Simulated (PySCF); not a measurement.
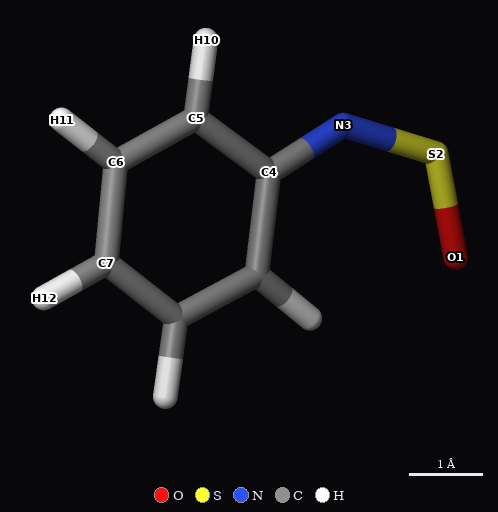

Starting structure of C6H5NOS. A stick model, seen at a tilt.

The start comes from GFN2-xTB. Its atoms were then displaced at random by about 0.01 Å.

Theory: PBE0-D3(BJ)/def2-TZVP geometry optimisation, gas phase in PySCF.

```xyz
14

O     3.3789   -1.5130    0.4409
S     3.4063   -0.0503    0.2326
N     2.0874    0.7121    0.0320
C     0.8140    0.3862   -0.0062
C    -0.1401    1.4183   -0.2009
C    -1.4931    1.1619   -0.2458
C    -1.9381   -0.1477   -0.1119
C    -1.0300   -1.1768    0.0678
C     0.3087   -0.9236    0.1478
H     0.2366    2.4287   -0.2808
H    -2.2012    1.9614   -0.3788
H    -3.0009   -0.3529   -0.1476
H    -1.4312   -2.1865    0.1641
H     0.9955   -1.7329    0.2792
```

> Predict the outcome.

The energy falls by 0.161 eV in 8 geometry steps. The largest move after the best rigid fit is that of O1, 0.071 Å. By element the largest moves are O 0.071 Å, N 0.054 Å, C 0.040 Å, H 0.035 Å, S 0.016 Å. Near-neighbour distances that change, for instance: N3–C4 1.315 → 1.387 Å, S2–N3 1.536 → 1.511 Å, C4–C5 1.419 → 1.398 Å, O1–S2 1.478 → 1.458 Å. Among the angles between lasting bonds that change: C5–C4–C9 116.7° → 119.6°, C7–C8–H13 117.3° → 120.0°, S2–N3–C4 135.4° → 132.8°. Cost: 4.1 min on 2 threads of Intel(R) Xeon(R) Platinum 8488C (shared host).

Step by step:

```tsv
step	E − E(0), eV
0	0.0000
1	-0.1347
2	-0.1367
3	-0.1566
4	-0.1553
5	-0.1599
6	-0.1595
7	-0.1609
8	-0.1610
```

Final geometry:

```xyz
14

O     3.3451   -1.5055    0.3784
S     3.3909   -0.0558    0.2328
N     2.1180    0.7414    0.0654
C     0.7796    0.3809    0.0131
C    -0.1332    1.4211   -0.1849
C    -1.4878    1.1579   -0.2504
C    -1.9483   -0.1458   -0.1172
C    -1.0468   -1.1830    0.0809
C     0.3123   -0.9332    0.1468
H     0.2510    2.4287   -0.2847
H    -2.1883    1.9699   -0.4051
H    -3.0107   -0.3535   -0.1675
H    -1.4064   -2.2000    0.1851
H     1.0173   -1.7382    0.2994
```

The end point in the same view:

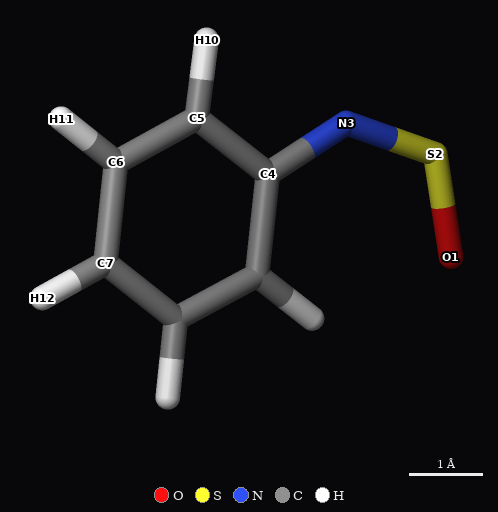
